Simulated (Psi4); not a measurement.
**AuBr (bromogold): MP4(SDQ)/def2-SVP (density fitting, core potential)**

What is the energy change on altering one bond length of AuBr (bromogold) at MP4(SDQ)/def2-SVP (density fitting, core potential)? 

Program for the calculation: Psi4 1.11.

2 further runs of the same task are left out: 2 set aside as unsound or not needed.

## 1. Starting point

The species is AuBr (2 atoms), meant as a singlet with charge 0. As SMILES, `[Br][Au]`. The shape is that of a PBE0-D4/def2-TZVP optimisation.

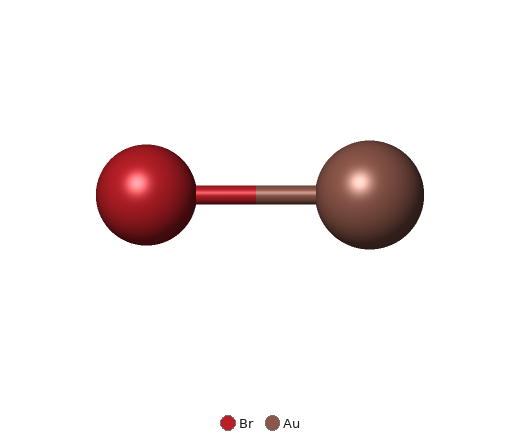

The structure, seen from a chosen angle (bromine red, gold brown).

## 2. A single-point energy at MP4(SDQ)/def2-SVP (density fitting, core potential)

Contents of aubr.py:

```python
import psi4

psi4.set_memory('1600 MB')
psi4.set_num_threads(1)
psi4.core.set_output_file('output.dat', False)

geom = psi4.geometry("""
0 1
Br     1.91826099    -0.72735559     0.95676834
Au    -1.86270304     0.61359407    -0.94902046
units bohr
""")

psi4.set_options({
    'basis': 'def2-SVP',
    'scf_type': 'disk_df',
    'num_frozen_docc': 9,
})

result = psi4.energy('mp4(sdq)')
print('E =', round(result, 9))
```

The run is started by

```
$ python aubr.py
```

output.dat:

```text
[...]
    !!!  WARNING: ECP capability is in beta. Please check occupations closely.  !!!
[...]
  Running in c2v symmetry.
[...]
  Nuclear repulsion =  149.728201061889820
[...]
  Multiplicity = 1
[...]
  Nalpha       = 27
  Nbeta        = 27
[...]
    Number of basis functions: 64
[...]
   @DF-RHF iter   1: -2706.62830160804333   -1.89671e+00   3.09143e-02 DIIS/ADIIS
[...]
   @DF-RHF iter  13: -2706.92015195818522   -1.81899e-12   6.56770e-09 DIIS
[...]
    Orbital Energies [Eh]
    ---------------------
    Doubly Occupied:
       1A1  -489.931150     2A1   -65.099093     3A1   -58.470932
       1B1   -58.469793     1B2   -58.469793     4A1    -9.789823
       5A1    -7.405027     2B2    -7.398258     2B1    -7.398258
       6A1    -4.746257     7A1    -3.146965     3B2    -3.144196
       3B1    -3.144196     1A2    -3.137101     8A1    -3.137101
       9A1    -2.793131     4B2    -2.780554     4B1    -2.780554
      10A1    -0.954763    11A1    -0.539376     5B2    -0.529349
       5B1    -0.529349    12A1    -0.502211     2A2    -0.502211
      13A1    -0.389800     6B2    -0.370425     6B1    -0.370425
[...]
  @DF-RHF Final Energy: -2706.92015195818522
   => Energetics <=
    Nuclear Repulsion Energy =            149.7282010618898198
    One-Electron Energy =               -4121.4365184911257529
    Two-Electron Energy =                1264.7881654710508883
    Total Energy =                      -2706.9201519581852153
[...]
 Multipole Moments:
 ------------------------------------------------------------------------------------
     Multipole            Electronic (a.u.)      Nuclear  (a.u.)        Total (a.u.)
 ------------------------------------------------------------------------------------
 L = 1.  Multiply by 2.5417464519 to convert [e a0] to [Debye]
 Dipole X            :          0.0000000            0.0000000            0.0000000
 Dipole Y            :          0.0000000            0.0000000            0.0000000
 Dipole Z            :        -88.8672422           86.8423874           -2.0248548
 Magnitude           :                                                    2.0248548
[...]
      * MP2 total energy:                  -2707.490496012528
[...]
      * MP3 total energy:                  -2707.456044288715
[...]
```

The script printed:

```text
E = -2707.473559083
```

It took 6.3 s on 1 thread of Intel Xeon Platinum 8375C at 2.90GHz (Ice Lake), shared host; peak memory 0.22 GiB.

## 3. The distorted shape

Contents of aubr.json:

```json
{
  "schema_name": "qcschema_input",
  "schema_version": 1,
  "molecule": {
    "schema_name": "qcschema_molecule",
    "schema_version": 2,
    "symbols": ["Br", "Au"],
    "geometry": [2.29634794, -0.86144677, 1.14734344, -1.86270304, 0.61359407, -0.94902046],
    "molecular_charge": 0,
    "molecular_multiplicity": 1
  },
  "driver": "energy",
  "model": {
    "method": "mp4(sdq)",
    "basis": "def2-SVP"
  },
  "keywords": {
    "scf_type": "disk_df",
    "num_frozen_docc": 9
  }
}
```

The run is started by

```
$ psi4 --qcschema aubr.json -n 1 --memory 1600MB
```

stdout:

```text
[...]
    !!!  WARNING: ECP capability is in beta. Please check occupations closely.  !!!
[...]
  Running in c2v symmetry.
[...]
  Nuclear repulsion =  136.116847668402698
[...]
  Multiplicity = 1
[...]
  Nalpha       = 27
  Nbeta        = 27
[...]
    Number of basis functions: 64
[...]
   @DF-RHF iter   1: -2706.62046166129630   -2.05173e+00   3.09801e-02 ADIIS/DIIS
[...]
   @DF-RHF iter  13: -2706.91846690070588   -4.54747e-13   3.06442e-09 DIIS
[...]
    Orbital Energies [Eh]
    ---------------------
    Doubly Occupied:
       1A1  -489.919105     2A1   -65.086226     3A1   -58.458157
       1B2   -58.456988     1B1   -58.456988     4A1    -9.775929
       5A1    -7.390672     2B1    -7.384457     2B2    -7.384457
       6A1    -4.747788     7A1    -3.132725     3B1    -3.130242
       3B2    -3.130242     8A1    -3.123362     1A2    -3.123362
       9A1    -2.791541     4B1    -2.785104     4B2    -2.785104
      10A1    -0.929294    11A1    -0.525617     5B1    -0.520877
       5B2    -0.520877    12A1    -0.508613     2A2    -0.508613
      13A1    -0.380338     6B1    -0.364024     6B2    -0.364024
[...]
  @DF-RHF Final Energy: -2706.91846690070588
   => Energetics <=
    Nuclear Repulsion Energy =            136.1168476684026984
    One-Electron Energy =               -4094.7011731543043425
    Two-Electron Energy =                1251.6658585851957923
    Total Energy =                      -2706.9184669007054254
[...]
 Multipole Moments:
 ------------------------------------------------------------------------------------
     Multipole            Electronic (a.u.)      Nuclear  (a.u.)        Total (a.u.)
 ------------------------------------------------------------------------------------
 L = 1.  Multiply by 2.5417464519 to convert [e a0] to [Debye]
 Dipole X            :          0.0000000            0.0000000            0.0000000
 Dipole Y            :          0.0000000           -0.0000000           -0.0000000
 Dipole Z            :        -97.9036083           95.5264148           -2.3771936
 Magnitude           :                                                    2.3771936
[...]
      * MP2 total energy:                  -2707.479104781612
[...]
      * MP3 total energy:                  -2707.449026065211
[...]
```

The result, in JSON:

```text
{
 "driver": "energy",
 "model": {
  "method": "mp4(sdq)",
  "basis": "def2-SVP"
 },
 "success": true,
 "return_result": -2707.465479077765,
 "properties": {
  "calcinfo_nbasis": 64,
  "calcinfo_nmo": 64,
  "calcinfo_nalpha": 27,
  "calcinfo_nbeta": 27,
  "calcinfo_natom": 2,
  "nuclear_repulsion_energy": 136.1168476684027,
  "return_energy": -2707.465479077765,
  "scf_one_electron_energy": -4094.7011731543043,
  "scf_two_electron_energy": 1251.6658585851958,
  "scf_dipole_moment": [0.0, -1.4119389324028543e-64, -2.3771935740006],
  "scf_total_energy": -2706.918466900706,
  "scf_iterations": 13,
  "mp2_same_spin_correlation_energy": -0.19204410306702868,
  "mp2_opposite_spin_correlation_energy": -0.3685937778394472,
  "mp2_singles_energy": 0.0,
  "mp2_doubles_energy": -0.5606378809064758,
  "mp2_correlation_energy": -0.5606378809064758,
  "mp2_total_energy": -2707.4791047816125
 }
}
```

It took 3.9 s on 1 thread of Intel Xeon Platinum 8375C at 2.90GHz (Ice Lake), shared host; peak memory 0.23 GiB.

## 4. Summary of results

At MP4(SDQ)/def2-SVP (density fitting, core potential), 9 core orbitals frozen:

| quantity | value |
| --- | --- |
| first shape: total energy | -2707.47356 Eh |
| first shape: HOMO energy (Hartree–Fock orbitals) | -10.08 eV |
| first shape: LUMO energy (Hartree–Fock orbitals) | -0.62 eV |
| first shape: HOMO–LUMO gap (Hartree–Fock orbitals) | 9.46 eV |
| first shape: correlation energy (9 core orbitals frozen) | -553.4 mEh |
| distorted shape: total energy | -2707.46548 Eh |
| distorted shape: HOMO energy (Hartree–Fock orbitals) | -9.91 eV |
| distorted shape: LUMO energy (Hartree–Fock orbitals) | -1.01 eV |
| distorted shape: HOMO–LUMO gap (Hartree–Fock orbitals) | 8.89 eV |
| distorted shape: correlation energy (9 core orbitals frozen) | -547.0 mEh |
| energy change with the Br1–Au2 bond stretched from 2.350 to 2.585 Å | 0.220 eV |

**Reading.** With the Br1–Au2 bond stretched from 2.350 to 2.585 Å the energy rises by 0.22 eV (21.2 kJ/mol). The first shape isn't relaxed at this level, so the change isn't measured from a minimum.
